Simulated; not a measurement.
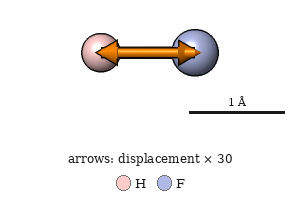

A relaxation of HF. The starting structure is drawn; orange arrows show the displacements, 30 times their true length. The two geometries are superimposed by the best rigid fit.

The picture is a ball-and-stick view, seen at a tilt.

It is one of the separated reactants of a reaction.

Computed with RKS PBE0-D4/def2-TZVP. Settings: force threshold 0.005 eV/Å; at most 200 steps.

Q: What happened in the run?

A: The largest moves after the best rigid fit, 0.035 Å, are those of H and F atoms. Largest moves by element: H 0.035 Å, F 0.035 Å. Near-neighbour distances that change, for instance: F–H 0.991 → 0.920 Å. Over 4 geometry steps the energy falls by 2.95 kcal/mol. Largest force component: 2.7 eV/Å at the start, 0.0006 eV/Å at the end.

The PBE0-D4/def2-TZVP relaxation behind this (2 atoms in its input) took 1.4 s (wall time) on 4 threads of Intel Xeon at 2.5 GHz. The host was shared with other jobs. The program was a development build.
